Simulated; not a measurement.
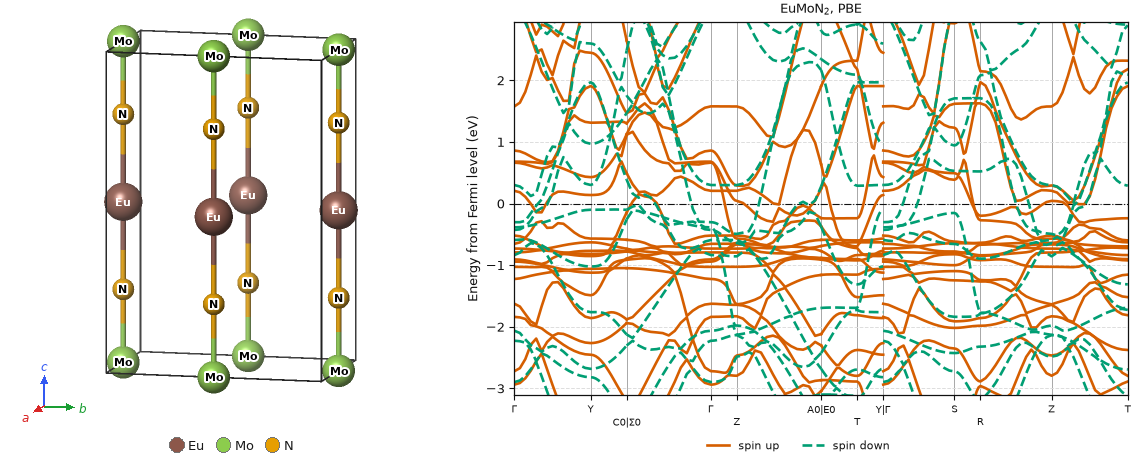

Write a caption that states what the plot shows.

Band structure of EuMoN₂, space group Cmmm, 4 atoms in the cell, beside the structure. Level of theory: DFT PBE, scalar-relativistic, plane waves, PAW, spin-polarised, 16×16×6 k mesh, 420 eV cutoff. Energies are counted from the Fermi level.

A metal: bands cross the Fermi level along this path. At Y the nearest levels lie 0.10 eV below and 0.14 eV above the Fermi level. 4 bands within 1.5 eV of the Fermi level are narrower than 0.3 eV along the path; they lie between −1.0 and −0.6 eV and signal localised states.

The structure is an invented one, so it need not be a known or stable phase. Spin-orbit coupling is left out, which matters for Eu.

Run time: the run behind this (3 SCF iterations) needed 4.2 min (wall time) on one thread of Intel Xeon Platinum 8175M (Skylake/Cascade Lake). Shared host; development build.
